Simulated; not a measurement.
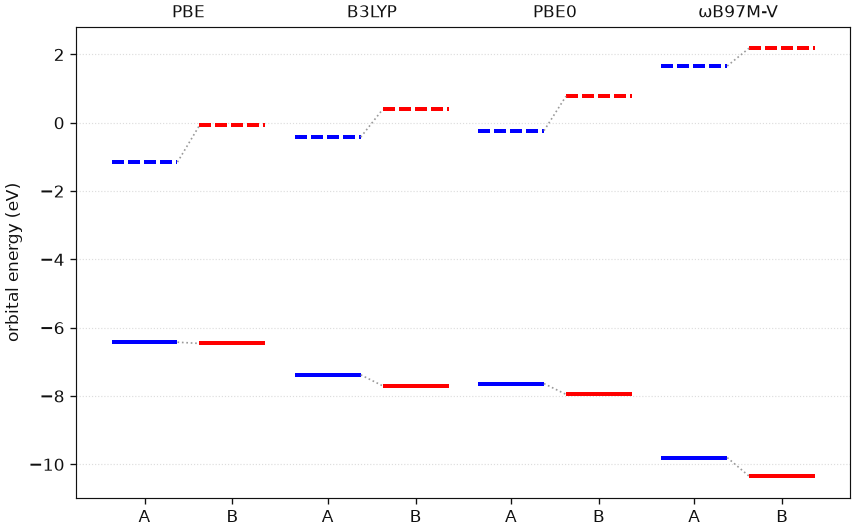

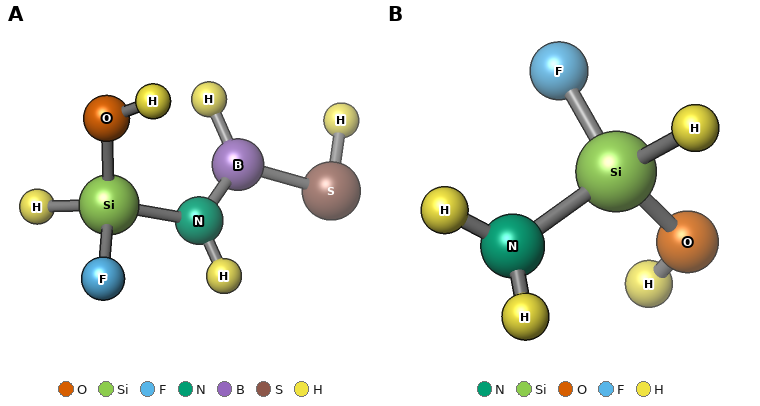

One change: A, BSiNH₅SOF (SMILES O[Si@H](F)NBS), becomes B, SiNH₄OF (SMILES N[Si@@H](O)F). BH₂S (bound through B) on N is replaced by H. HOMO (solid) and LUMO (dashed) computed in def2-TZVPP at PBE0-D4/def2-TZVP geometries, both minima by their frequencies, gas phase. Empty levels above zero depend strongly on the basis.

Question: What does the change do to HOMO and LUMO?

Answer: PBE: the HOMO falls by 0.04 eV, the LUMO rises by 1.07 eV, and the separation goes from 5.27 to 6.38 eV. B3LYP: the HOMO falls by 0.32 eV, the LUMO rises by 0.81 eV, and the separation goes from 6.96 to 8.10 eV. PBE0: the HOMO falls by 0.32 eV, the LUMO rises by 1.01 eV, and the separation goes from 7.40 to 8.73 eV. ωB97M-V: the HOMO falls by 0.55 eV, the LUMO rises by 0.52 eV, and the separation goes from 11.47 to 12.54 eV.

Question: Do the functionals agree on the effect?

Answer: They agree on the direction for both levels; the HOMO shift lies between −0.55 and −0.04 eV and the LUMO shift between 0.52 and 1.07 eV, while the separations themselves differ by up to 6.2 eV between functionals.

Caveats: one conformer of each flexible molecule.
